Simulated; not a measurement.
Cn: atomic calculation

System: the neutral copernicium atom in the configuration [Rn] 5f14 6d10 7s2.
Method: scalar-relativistic Kohn-Sham, HCTH/407, spin-polarised, spherical densities, point nucleus (the in-house radial solver).

Key numbers:

| quantity | value |
| --- | --- |
| outcome | converged |
| total energy | −47090.5976 hartree |
| kinetic energy | 63579.1823 hartree |
| electron–nucleus energy | −126717.4568 hartree |
| Hartree energy | 16754.0130 hartree |
| exchange–correlation energy | −706.336036 hartree |
| radius at density 0.001 e/bohr³ | 4.28 bohr |
| SCF iterations | 15 |
| hardware | 1 thread of Arm Neoverse N1, 77 GiB of memory available, shared host |
| wall time | 0.55 s |

Input file:
```
Z 112
configuration [Rn] 5f14 6d10 7s2
relativity scalar-relativistic
functional hcth_407
spin polarised
nucleus point
c 137.035999084
```

Energies in input and log are in hartree, lengths in bohr.

Launched within a batch (the task file carries these settings):
```bash
python <driver script> task.json out
```

Output:
```
1s      1   1.0000       -7119.73141223
2s      1   1.0000       -1450.73836705
2p      1   3.0000       -1080.47240161
3s      1   1.0000        -388.47012287
3p      1   3.0000        -289.92156249
3d      1   5.0000        -232.07395589
4s      1   1.0000        -110.79523151
4p      1   3.0000         -78.99166929
4d      1   5.0000         -56.97905338
4f      1   7.0000         -36.52574160
5s      1   1.0000         -28.62503533
5p      1   3.0000         -18.06258946
5d      1   5.0000         -10.04819815
5f      1   7.0000          -2.71373850
6s      1   1.0000          -5.08652371
6p      1   3.0000          -2.26513880
6d      1   5.0000          -0.30471169
7s      1   1.0000          -0.34981012
1s      2   1.0000       -7119.73141223
2s      2   1.0000       -1450.73836705
2p      2   3.0000       -1080.47240161
3s      2   1.0000        -388.47012287
3p      2   3.0000        -289.92156249
3d      2   5.0000        -232.07395589
4s      2   1.0000        -110.79523151
4p      2   3.0000         -78.99166929
4d      2   5.0000         -56.97905338
4f      2   7.0000         -36.52574160
5s      2   1.0000         -28.62503533
5p      2   3.0000         -18.06258946
5d      2   5.0000         -10.04819815
5f      2   7.0000          -2.71373850
6s      2   1.0000          -5.08652371
6p      2   3.0000          -2.26513880
6d      2   5.0000          -0.30471169
7s      2   1.0000          -0.34981012
Etot -47090.59762992207
Ekin 63579.18228690518
Encl -126717.45683651083
Eh 16754.01295546544
Exc -706.3360357818678
err 3.649988783100294e-09
it 15
```

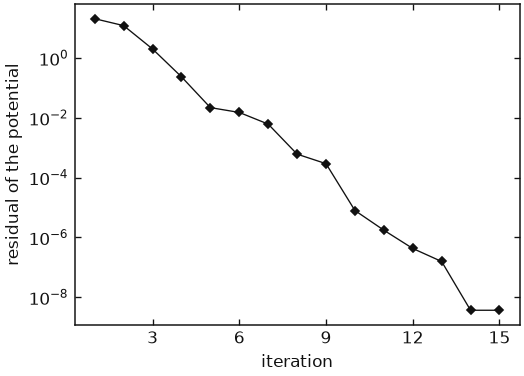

Fig. 1: Convergence: residual of the potential against the iteration. The residual falls almost steadily, with no more than small rises or pauses. It goes from 21 to 3.6×10⁻⁹ in 15 steps.

Orbitals:

| orbital | occupation | energy (eV) | ⟨r⟩ (bohr) | outer maximum (bohr) |
| --- | --- | --- | --- | --- |
| 1s down | 1 | −193737.8 | 0.009716 | 0.00519 |
| 1s up | 1 | −193737.8 | 0.009716 | 0.00519 |
| 2s up | 1 | −39476.6 | 0.04089 | 0.0340 |
| 2s down | 1 | −39476.6 | 0.04089 | 0.0340 |
| 2p up | 3 | −29401.2 | 0.04156 | 0.0319 |
| 2p down | 3 | −29401.2 | 0.04156 | 0.0319 |
| 3s up | 1 | −10570.8 | 0.1070 | 0.0988 |
| 3s down | 1 | −10570.8 | 0.1070 | 0.0988 |
| 3p up | 3 | −7889.2 | 0.1173 | 0.108 |
| 3p down | 3 | −7889.2 | 0.1173 | 0.108 |
| 3d up | 5 | −6315.1 | 0.1082 | 0.0895 |
| 3d down | 5 | −6315.1 | 0.1082 | 0.0895 |
| 4s up | 1 | −3014.9 | 0.2283 | 0.219 |
| 4s down | 1 | −3014.9 | 0.2283 | 0.219 |
| 4p up | 3 | −2149.5 | 0.2577 | 0.247 |
| 4p down | 3 | −2149.5 | 0.2577 | 0.247 |
| 4d up | 5 | −1550.5 | 0.2661 | 0.249 |
| 4d down | 5 | −1550.5 | 0.2661 | 0.249 |
| 4f down | 7 | −993.916 | 0.2524 | 0.210 |
| 4f up | 7 | −993.916 | 0.2524 | 0.210 |
| 5s down | 1 | −778.927 | 0.4506 | 0.437 |
| 5s up | 1 | −778.927 | 0.4506 | 0.437 |
| 5p up | 3 | −491.508 | 0.5242 | 0.503 |
| 5p down | 3 | −491.508 | 0.5242 | 0.503 |
| 5d up | 5 | −273.425 | 0.5912 | 0.553 |
| 5d down | 5 | −273.425 | 0.5912 | 0.553 |
| 6s down | 1 | −138.411 | 0.9206 | 0.866 |
| 6s up | 1 | −138.411 | 0.9206 | 0.866 |
| 5f up | 7 | −73.845 | 0.7071 | 0.611 |
| 5f down | 7 | −73.845 | 0.7071 | 0.611 |
| 6p down | 3 | −61.638 | 1.164 | 1.06 |
| 6p up | 3 | −61.638 | 1.164 | 1.06 |
| 7s up | 1 | −9.519 | 2.435 | 2.05 |
| 7s down | 1 | −9.519 | 2.435 | 2.05 |
| 6d down | 5 | −8.292 | 1.740 | 1.39 |
| 6d up | 5 | −8.292 | 1.740 | 1.39 |

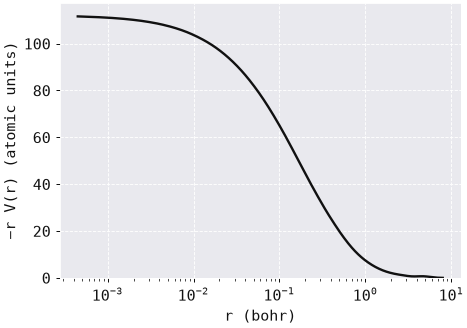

Fig. 2: The screened charge −r V(r) of the Kohn-Sham potential. Close to the nucleus it reaches 112, near the nuclear charge 112. It falls through 56, midway between the nuclear and the ionic charge, at r = 0.14 bohr, and stands at 0.01 at the end of the plot (r = 8.0 bohr); the net charge is 0. The exact potential would level off one unit above the net charge.

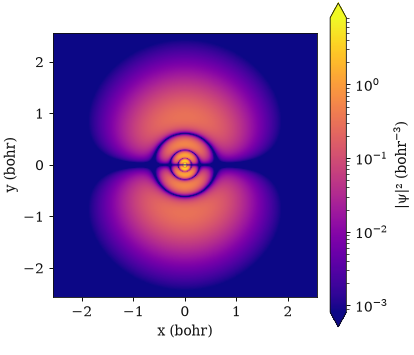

Fig. 3: The 6p(y) orbital. The radial function comes from the spherical calculation and is multiplied by a real spherical harmonic; the overall sign is chosen so that the largest lobe of P(r) is positive; at the scalar-relativistic level it is the large component. In the xy plane through the nucleus, the colour gives |ψ|² on a logarithmic scale. It has the nodal plane xz and 4 radial nodes, at r = 0.0453, 0.128, 0.287 and 0.614 bohr. The outermost maximum of P² lies at 1.06 bohr, ⟨r⟩ = 1.16 bohr, 90 % of the charge lies within 1.66 bohr, and the eigenvalue is −61.6 eV, with 6 electrons in the shell.

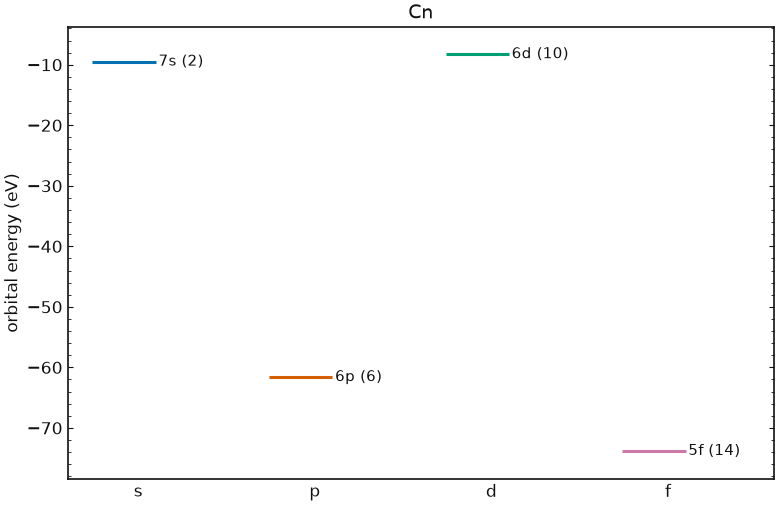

Fig. 4: The outer levels are drawn by angular momentum (occupations in brackets). The highest occupied level is 6d at −8.29 eV. The highest 3 occupied levels, from the top down, are 6d (−8.29 eV), 7s (−9.52 eV), 6p (−61.6 eV).

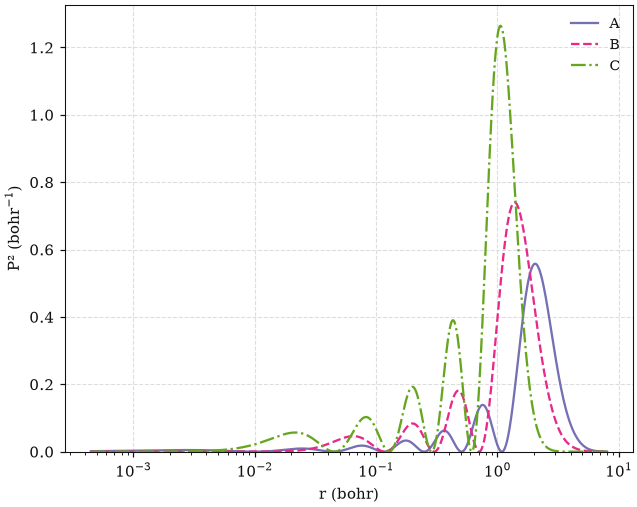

Fig. 5: The radial probability densities P² of 7s, 6p and 6d. A is 7s; B is 6d; C is 6p. 6p: outer maximum at 1.06 bohr, ⟨r⟩ = 1.16 bohr, 4 nodes, eigenvalue −61.6 eV; 6d: outer maximum at 1.39 bohr, ⟨r⟩ = 1.74 bohr, 3 nodes, eigenvalue −8.29 eV; 7s: outer maximum at 2.05 bohr, ⟨r⟩ = 2.43 bohr, 6 nodes, eigenvalue −9.52 eV.
